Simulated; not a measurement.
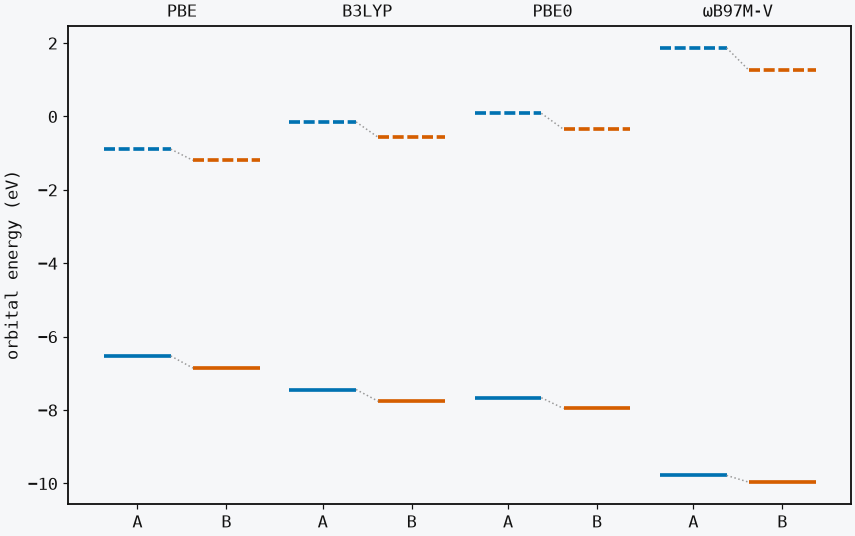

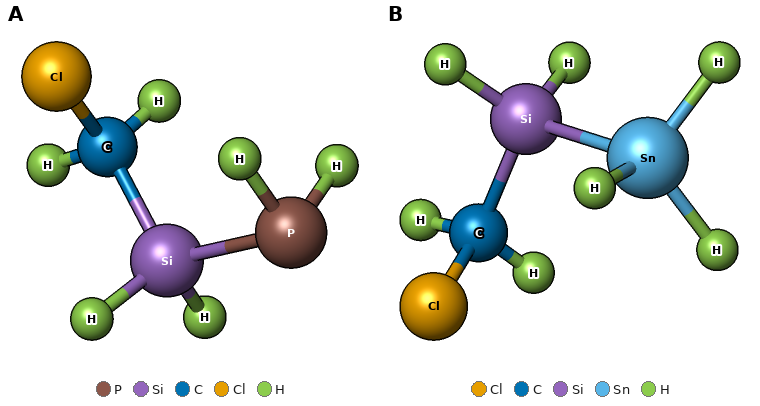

One change: A, CH₆ClPSi (SMILES P[SiH2]CCl), becomes B, CH₇ClSiSn (SMILES ClC[SiH2][SnH3]). PH₂ on Si is replaced by SnH₃. HOMO (solid) and LUMO (dashed) computed in def2-TZVPP at PBE0-D4/def2-TZVP geometries, both minima by their frequencies, gas phase. Empty levels above zero depend strongly on the basis.

Q: What does the change do to HOMO and LUMO?

A: PBE: the HOMO falls by 0.33 eV, the LUMO falls by 0.31 eV, and the separation goes from 5.63 to 5.66 eV. B3LYP: the HOMO falls by 0.32 eV, the LUMO falls by 0.42 eV, and the separation goes from 7.29 to 7.19 eV. PBE0: the HOMO falls by 0.29 eV, the LUMO falls by 0.44 eV, and the separation goes from 7.75 to 7.61 eV. ωB97M-V: the HOMO falls by 0.18 eV, the LUMO falls by 0.61 eV, and the separation goes from 11.65 to 11.23 eV.

Q: Do the functionals agree on the effect?

A: They agree on the direction for both levels; the HOMO shift lies between −0.33 and −0.18 eV and the LUMO shift between −0.61 and −0.31 eV, while the separations themselves differ by up to 6.0 eV between functionals.

Caveats: core potentials past krypton; spin-orbit coupling is left out, and with Sn it can shift these values; one conformer of each flexible molecule.
